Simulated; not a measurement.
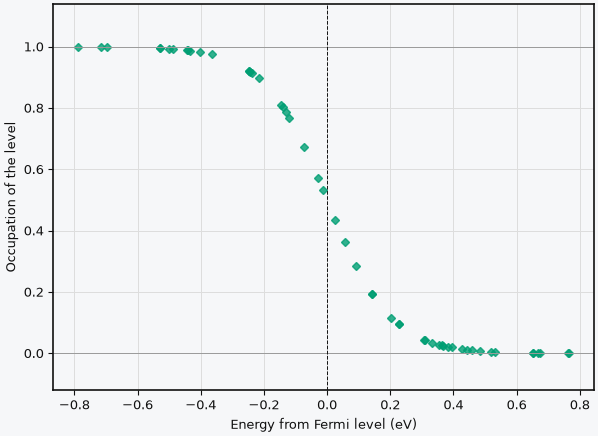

Occupations of the one-electron levels of the k mesh against their energy, from a run on ScSi2, space group P6/mmm (No. 191), 3 atoms in the cell, with the program.

Q: Which smearing scheme was used (Fermi-Dirac, Gaussian, Methfessel-Paxton or cold), and about what width?

A: Fermi-Dirac smearing with a width of 0.1 eV. The occupations stay between 0 and 1 and have long exponential tails; the slope at the Fermi level is 1/(4 × width).

Run time: the run behind this (3 atoms in its input) took 13 s on one thread of Arm Neoverse V2. The host was shared, and the program was a development build.
